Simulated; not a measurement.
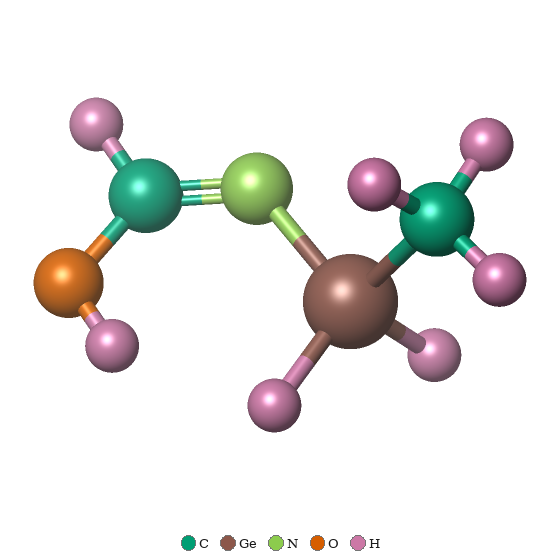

The computed structure is the end point of a PBE0-D4/def2-TZVP optimisation. No frequency run is at hand to confirm it as a minimum.

Give the structural formula.

SMILES: [CH3][GeH2]/[N]=C\O

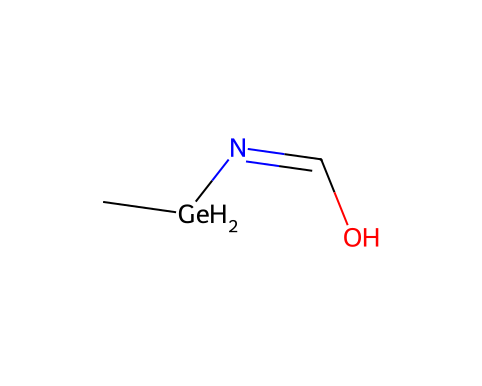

Time and hardware: the PBE0-D4/def2-TZVP relaxation behind this (12 atoms in its input) took 45 s (wall time) on 4 threads of Arm Neoverse V1. The host was shared with other jobs. The program was a development build.
